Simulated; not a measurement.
# Redistribution: CH8O2Si2 + Si3H8O2 → CH8O3Si2 + Si3H8O

Gas-phase species: CH8O2Si2 `C[SiH](O)[SiH2]O`, singlet; Si3H8O2 `O[SiH]([SiH3])O[SiH3]`, singlet; CH8O3Si2 `C[SiH](O)[SiH](O)O`, singlet; Si3H8O `[SiH3]O[SiH2][SiH3]`, singlet. The partners trade H for OH; both sit on Si, so the bond types are kept.

Shapes, held fixed at every level: PBE0-D4/def2-TZVP. Flexible molecules stand in one conformer, not always the lowest. Programs: an electronic-structure code. Electronic energies: no zero-point or thermal term.

```
               level                    kind  ΔE (kJ/mol)  less CCSD(T)/CBS estimate
       HF/def2-TZVPP            Hartree–Fock         -3.2                       -1.2
   PBE-D4/def2-TZVPP                     GGA         -0.8                       +1.2
 B3LYP-D4/def2-TZVPP           global hybrid         -2.0                        0.0
  wB97M-V/def2-TZVPP  range-separated hybrid         -1.9                       +0.1
  wB97X-V/def2-TZVPP  range-separated hybrid         -2.3                       -0.3
      MP2/def2-TZVPP     perturbation theory         -2.4                       -0.4
CCSD(T)/CBS estimate   coupled cluster or CI         -2.0                        0.0
```

The highest level, CCSD(T)/CBS estimate, gives ΔE = -2.0 kJ/mol; the levels span -3.2 to -0.8. That is about zero within the method's error. The column of differences is taken from that level and isn't an error. No measured value is set beside it here. The CBS estimate extrapolates MP2 from def2-TZVPP and def2-QZVPP and adds CCSD(T) − MP2 in the triple-zeta set, cores frozen.

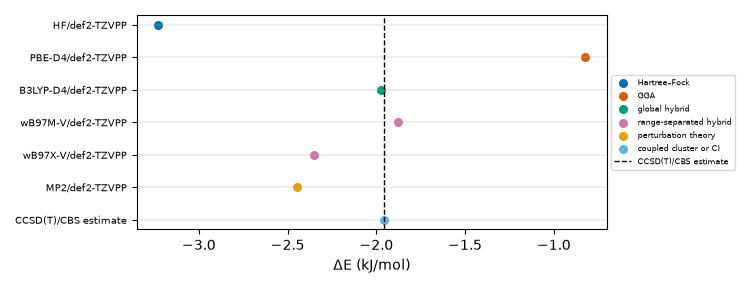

The values of the table, level by level.

Time and hardware: 25 timed runs behind this (inputs of 12 to 14 atoms) took 2 s to 4.4 min of wall time each (median 7.5 s), on 2 to 4 threads of AMD EPYC 7R13 or Arm Neoverse V2 (where recorded), plus one NVIDIA H100 GPU for 9 of the runs. Some hosts and some GPUs were shared, so the times are rough. The program was a development build.
